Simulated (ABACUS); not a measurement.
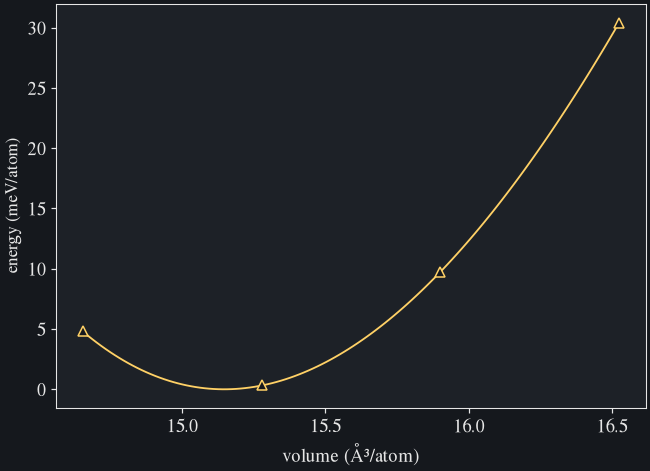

The plot gives the computed energy against volume for HPbNO₄, space group P1 (No. 1) (cell built by us, not taken from a database).

Cell as given: a = 4.275 Å, b = 5.609 Å, c = 5.670 Å, α = 100.02°, β = 111.92°, γ = 111.82°; 7 atoms.

Computed with ABACUS 3.10.1: DFT in plane waves or numerical atomic orbitals with pseudopotentials, no spin polarisation; energies at scaled volumes of the given cell, shape and fractions fixed, counted from the fit's minimum, third-order Birch-Murnaghan fit. Level: PBEsol.

k mesh 5×4×4; occupations Fermi–Dirac; smearing width 0.05 eV; potentials unnamed-code NC PBE; wave cutoff 1252 eV; density cutoff 5007 eV; program settings basis pw.

Question: How stiff is the solid, and where is its volume at rest?

Answer: A third-order Birch–Murnaghan fit gives V0 = 15.15 Å³/atom, B0 = 90.4 GPa and B′ = 4.2.

Keep in mind: spin-orbit coupling left out, heavy elements; shape and atomic fractions are frozen while scaling, which makes layered, chain and framework solids too stiff.

Time and hardware: 5 timed runs behind this (PBEsol equation of state; inputs of 7 atoms) needed 1.7 to 9.3 min of wall time each (median 1.9 min), on 4 MPI ranks of AMD EPYC 7R43 (Zen 3). Launch command: `OMP_NUM_THREADS=1 mpirun -np 4 abacus > log`. The hosts were shared with other jobs.
